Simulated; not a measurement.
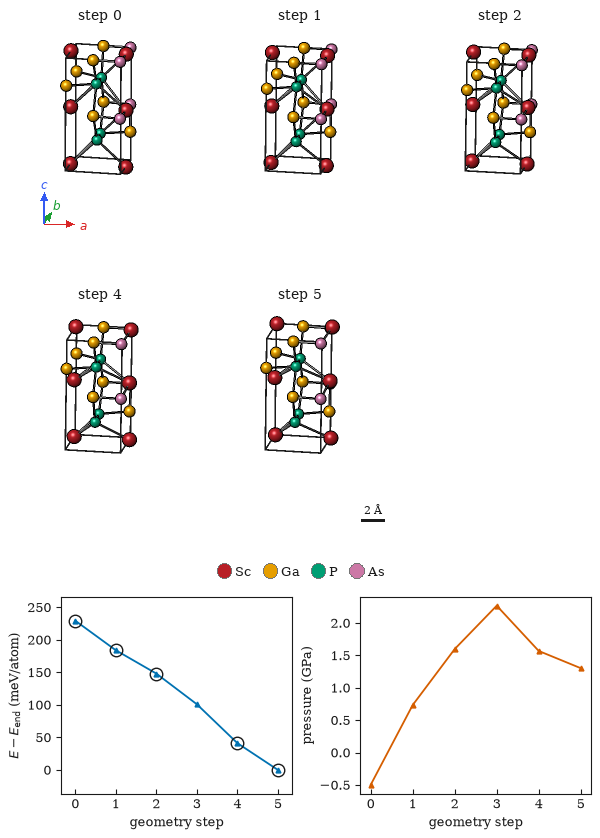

Frames of a relaxation of a crystal of ScGa2AsP2 (a generated structure, set up in P1) (coarse preliminary run), marked on the history of the run. Style: ball-and-stick. Shown: the cell of the calculation, slightly off an axis.

The calculation used DFT PBE, scalar-relativistic, plane waves, PAW.

The input:
```yaml
crystal:
  lattice:
    - [-0.0463771107, 4.9246466003, -0.0120028967]
    - [0.0684286993, -0.0124862099, 5.2026937725]
    - [10.1393226294, -0.0927542214, 0.131559955]
  atoms:
    - { symbol: Sc, position: [1.0005745228, 0.5048116618, -0.0001570196] }
    - { symbol: Sc, position: [0.9993338404, 0.5074534337, 0.5031106514] }
    - { symbol: Ga, position: [0.5029412739, -0.0060126285, 0.501288037] }
    - { symbol: Ga, position: [0.4932048282, 0.0064971635, -0.0062250294] }
    - { symbol: Ga, position: [-0.0111423376, -0.0097527588, 0.2512870463] }
    - { symbol: Ga, position: [0.0102364523, 0.0062640442, 0.7535315027] }
    - { symbol: P, position: [0.5184915217, 0.2914659422, 0.2515399297] }
    - { symbol: P, position: [0.501106298, 0.2975060851, 0.7484850464] }
    - { symbol: P, position: [0.4997892918, 0.6981027877, 0.258132591] }
    - { symbol: P, position: [0.5168063586, 0.701364767, 0.7528548451] }
    - { symbol: As, position: [0.9843685796, 0.0025788983, 0.4905161794] }
    - { symbol: As, position: [-0.0157106296, -0.000279396, -0.0043637799] }
basis:
  ecutwfc: 420
kpoints:
  mp_grid: { grid: [4, 4, 2] }
hamiltonian:
  xc: pbe
scf:
  occupations: { method: gaussian, width: 0.2 }
  lower_state_search: "off"
output:
  forces: true
  stress: true
  eigenvalues: true
relax:
  adjacent_minimum: "off"
  f_tol: 0.025
  max_steps: 60
  cell: { stress_tol: 0.25 }
```

Command:
```bash
dft run input.yaml --threads 1 --pin off --max-ram 2560MiB --backend cpu --events-out ev --progress --plain --runs-dir out
```

What happens along the run?

The run was cut off at its time limit before the relaxation converged, so the last structure is only a point on the way. Sc2 moves most relative to the cell: 0.85 Å along [1 0 1]. By element the largest moves are Sc 0.85 Å, P 0.33 Å, Ga 0.18 Å, As 0.12 Å. The drawn cell changes as follows: a 4.925 → 4.937 Å (+0.2 %), b 5.203 → 5.058 Å (−2.8 %), c 10.141 → 9.932 Å (−2.1 %), α 88.5° → 85.7°, β 91.1° → 90.6°, γ 90.3° → 90.9°; the volume changes by −4.8 %. Some distances before and after: Sc1–P7 3.727 → 2.653 Å, Sc1–P9 3.713 → 2.737 Å, Sc1–P10 3.559 → 4.511 Å, Sc2–P9 3.588 → 4.525 Å. Among the angles between lasting bonds that change: Sc1–As12–Sc1 176.0° → 136.1°, As12–Sc1–As12 176.0° → 136.1°, Sc2–As11–Sc2 173.6° → 134.8°. The space group stays P1 (No. 1). The energy falls by 229 meV per atom in 5 geometry steps. The largest force component goes from 1.2 to 0.51 eV/Å. Pressure: −0.50 GPa at the start and 1.30 GPa at the end. Cost: 7.2 min on 1 thread of Intel(R) Xeon(R) Processor @ 2.50GHz (Skylake/Cascade Lake), on a shared host, peak memory 0.68 GiB. From step 0 to 1: Sc2 moves most (0.19 Å), volume −3.9 %, energy −45.5 meV per atom. From step 1 to 2: Sc2 moves most (0.19 Å), volume −1.8 %, energy −35.9 meV per atom. From step 2 to 4: Sc1 moves most (0.38 Å), volume −0.2 %, energy −107 meV per atom. From step 4 to 5: Sc1 moves most (0.19 Å), volume +1.1 %, energy −41.2 meV per atom.

```tsv
step	E − E(0), meV/atom	largest force component, eV/Å	pressure, GPa	volume, Å³/atom
0	0.00	1.1531	-0.50	21.643
1	-45.46	0.9461	0.73	20.800
2	-81.34	1.6324	1.60	20.433
3	-128.51	2.0507	2.27	20.208
4	-188.30	1.2198	1.57	20.389
5	-229.49	0.5085	1.30	20.607
```
